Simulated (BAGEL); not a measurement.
**CH4S2Si (SMILES CS[Si]S) at PBE0/cc-pVDZ (density fitting with qzvpp-jkfit)**

Aim: the energy change on altering one bond length of CH4S2Si at PBE0/cc-pVDZ (density fitting with qzvpp-jkfit), from 2 runs. 

The calculation is run with BAGEL 1.2.2.

2 further runs of the same task are left out: 2 set aside as unsound or not needed.

**1. Starting point**

CH4S2Si: 8 atoms, total charge 0, spin state singlet. SMILES: `CS[Si]S`. Geometry: relaxed at PBE0-D4/def2-TZVP. This is a higher conformer, about 8 kJ/mol above the lowest found by a separate search.

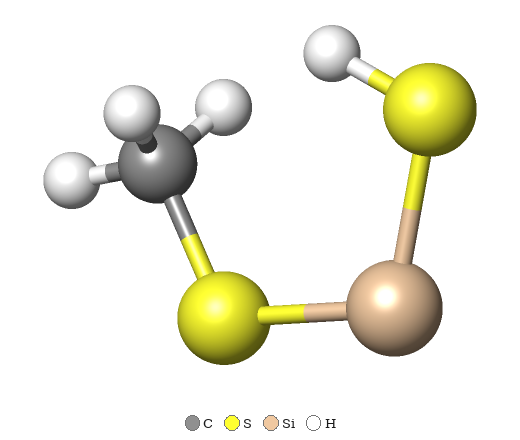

Viewed from a chosen angle; carbon grey, sulfur yellow, silicon light orange, hydrogen white.

**2. A single-point energy at PBE0/cc-pVDZ (density fitting with qzvpp-jkfit)**

Input file input.json:

```json
{ "bagel": [

{
  "title": "molecule",
  "basis": "cc-pvdz.json",
  "df_basis": "qzvpp-jkfit",
  "angstrom": true,
  "geometry": [
    { "atom": "C", "xyz": [   -0.071800,    1.051200,   -0.291200 ] },
    { "atom": "S", "xyz": [    0.162900,    0.625600,    1.450300 ] },
    { "atom": "Si", "xyz": [    0.299000,   -1.470800,    1.791100 ] },
    { "atom": "S", "xyz": [    0.104000,   -2.397700,   -0.136100 ] },
    { "atom": "H", "xyz": [   -0.129800,    2.138200,   -0.344500 ] },
    { "atom": "H", "xyz": [   -1.002100,    0.630000,   -0.672400 ] },
    { "atom": "H", "xyz": [    0.773400,    0.714000,   -0.891300 ] },
    { "atom": "H", "xyz": [   -0.043300,   -1.347400,   -0.961600 ] }
  ]
},
{
  "title": "ks",
  "xc_func": "pbe0"
},
{
  "title": "print",
  "file": "orbitals.molden",
  "orbitals": true
}

]}
```

The basis set cc-pVDZ is read from a file made from the Basis Set Exchange's data (not shown).

Run with:

```console
$ BAGEL_NUM_THREADS=1 BAGEL input.json > input.out
```

Output:

```text
* using 1 threads per process

  ===============================================================
  ===============================================================

  *** Geometry ***

  { "atom" : "C", "xyz" : [     -0.135682,      1.986480,     -0.550288 ] },
  { "atom" : "S", "xyz" : [      0.307836,      1.182213,      2.740670 ] },
  { "atom" : "Si", "xyz" : [      0.565028,     -2.779409,      3.384688 ] },
  { "atom" : "S", "xyz" : [      0.196532,     -4.530996,     -0.257192 ] },
  { "atom" : "H", "xyz" : [     -0.245286,      4.040612,     -0.651011 ] },
  { "atom" : "H", "xyz" : [     -1.893695,      1.190527,     -1.270652 ] },
  { "atom" : "H", "xyz" : [      1.461514,      1.349264,     -1.684313 ] },
  { "atom" : "H", "xyz" : [     -0.081825,     -2.546217,     -1.817161 ] },

  Number of auxiliary basis functions:      531

  Since a DF basis is specified, we compute 2- and 3-index integrals:
    o Being stored without compression. Storage requirement is 0.033 GB

  Number of basis functions:       88
  Number of electrons      :       56

    * METHOD: MOLECULE                             0.22

  *** Kohn-Sham DFT ***

    * Removing 14524 points whose weight is below 1.00e-10
    * Grid points: 104724

  === Nuclear Repulsion ===
   253.6936813559

       - DIIS with orbital gradients will be used.

  === KS iteration (pbe0 / cc-pvdz.json) ===
      0      -1101.54260918          0.09264819           0.47
      1      -1068.50931810          0.15950191           0.47
      2      -1091.02072603          0.09851877           0.55
      3      -1090.96322500          0.11423088           0.48
      4      -1122.56291910          0.05736987           0.48
      5      -1124.58094021          0.03896339           0.58
      6      -1125.81277727          0.01361381           0.52
      7      -1125.80056648          0.01272799           0.67
      8      -1125.94653321          0.00540928           0.71
      9      -1125.97047669          0.00109737           0.58
     10      -1125.97186609          0.00023783           0.46
     11      -1125.97191077          0.00008292           0.39
     12      -1125.97191558          0.00002242           0.55
     13      -1125.97191595          0.00000663           0.65
     14      -1125.97191598          0.00000392           0.60
     15      -1125.97191599          0.00000087           0.48
     16      -1125.97191599          0.00000026           0.47
     17      -1125.97191599          0.00000016           0.47
     18      -1125.97191599          0.00000006           0.47
     19      -1125.97191599          0.00000002           0.48
     20      -1125.97191599          0.00000001           0.56
    * SCF iteration converged.

    * Permanent dipole moment:
           (    0.128408,    -0.625884,     0.813485) a.u.

    * METHOD: KS                                  11.70

    * METHOD: PRINT                                0.01

  ===============================================================
```

Wall time 12 s (1 thread of Intel Xeon 6975P-C (Granite Rapids), shared host); peak memory 0.47 GiB.

**3. The distorted shape at the same level**

Input file input.json:

```json
{ "bagel": [

{
  "title": "molecule",
  "basis": "cc-pvdz.json",
  "df_basis": "qzvpp-jkfit",
  "angstrom": true,
  "geometry": [
    { "atom": "C", "xyz": [    0.393388,    1.261817,   -0.100585 ] },
    { "atom": "S", "xyz": [    0.628088,    0.836217,    1.640915 ] },
    { "atom": "Si", "xyz": [    0.764188,   -1.260183,    1.981715 ] },
    { "atom": "S", "xyz": [    0.569188,   -2.187083,    0.054515 ] },
    { "atom": "H", "xyz": [    0.335388,    2.348817,   -0.153885 ] },
    { "atom": "H", "xyz": [   -1.002100,    0.630000,   -0.672400 ] },
    { "atom": "H", "xyz": [    1.238588,    0.924617,   -0.700685 ] },
    { "atom": "H", "xyz": [    0.421888,   -1.136783,   -0.770985 ] }
  ]
},
{ "title": "ks", "xc_func": "pbe0" },
{ "title": "print", "file": "orbitals.molden", "orbitals": true }

]}
```

The basis set cc-pVDZ is read from a file made from the Basis Set Exchange's data (not shown).

Run with:

```console
$ BAGEL_NUM_THREADS=1 BAGEL input.json > input.out
```

Output:

```text
* using 1 threads per process

  ===============================================================
  ===============================================================

  *** Geometry ***

  { "atom" : "C", "xyz" : [      0.743396,      2.384489,     -0.190078 ] },
  { "atom" : "S", "xyz" : [      1.186914,      1.580221,      3.100880 ] },
  { "atom" : "Si", "xyz" : [      1.444106,     -2.381401,      3.744899 ] },
  { "atom" : "S", "xyz" : [      1.075609,     -4.132988,      0.103018 ] },
  { "atom" : "H", "xyz" : [      0.633791,      4.438621,     -0.290801 ] },
  { "atom" : "H", "xyz" : [     -1.893695,      1.190527,     -1.270652 ] },
  { "atom" : "H", "xyz" : [      2.340592,      1.747273,     -1.324103 ] },
  { "atom" : "H", "xyz" : [      0.797253,     -2.148209,     -1.456950 ] },

  Number of auxiliary basis functions:      531

  Since a DF basis is specified, we compute 2- and 3-index integrals:
    o Being stored without compression. Storage requirement is 0.033 GB

  Number of basis functions:       88
  Number of electrons      :       56

    * METHOD: MOLECULE                             0.41

  *** Kohn-Sham DFT ***

    * Removing 13943 points whose weight is below 1.00e-10
    * Grid points: 105305

  === Nuclear Repulsion ===
   251.9259096777

       - DIIS with orbital gradients will be used.

  === KS iteration (pbe0 / cc-pvdz.json) ===
      0      -1101.56671805          0.09134661           0.54
      1      -1070.10053322          0.15136391           0.63
      2      -1092.90080950          0.09787529           0.65
      3      -1097.64348777          0.14551931           0.65
      4      -1121.64445868          0.06569428           0.66
      5      -1124.97025988          0.03321264           0.66
      6      -1125.58570215          0.01597846           0.67
      7      -1125.82700711          0.00837301           0.64
      8      -1125.89256850          0.00308987           0.42
      9      -1125.89783269          0.00124756           0.58
     10      -1125.89908861          0.00017350           0.69
     11      -1125.89911203          0.00006064           0.73
     12      -1125.89911532          0.00001253           0.69
     13      -1125.89911544          0.00000735           0.46
     14      -1125.89911550          0.00000251           0.54
     15      -1125.89911550          0.00000078           0.48
     16      -1125.89911550          0.00000052           0.46
     17      -1125.89911550          0.00000010           0.46
     18      -1125.89911550          0.00000009           0.67
     19      -1125.89911550          0.00000002           0.68
     20      -1125.89911550          0.00000001           0.67
    * SCF iteration converged.

    * Permanent dipole moment:
           (   -0.009970,    -0.604157,     0.679393) a.u.

    * METHOD: KS                                  13.46

    * METHOD: PRINT                                0.01

  ===============================================================
```

Run time: 14 s. Hardware: 1 thread of Intel Xeon 6975P-C (Granite Rapids), shared host; peak memory 0.48 GiB.

**4. What came out**

At PBE0/cc-pVDZ (density fitting with qzvpp-jkfit):

| quantity | value |
| --- | --- |
| first shape: total energy | -1125.97192 Eh |
| first shape: dipole moment | 2.63 D |
| first shape: HOMO energy | -6.97 eV |
| first shape: LUMO energy | -1.92 eV |
| first shape: HOMO–LUMO gap | 5.05 eV |
| distorted shape: total energy | -1125.89912 Eh |
| distorted shape: dipole moment | 2.31 D |
| distorted shape: HOMO energy | -7.02 eV |
| distorted shape: LUMO energy | -2.06 eV |
| distorted shape: HOMO–LUMO gap | 4.96 eV |
| energy change with the C1–H6 bond stretched from 1.090 to 1.635 Å | 1.981 eV |

With the C1–H6 bond stretched from 1.090 to 1.635 Å the energy rises by 1.98 eV (191 kJ/mol). The first shape isn't relaxed at this level, so the change isn't measured from a minimum.
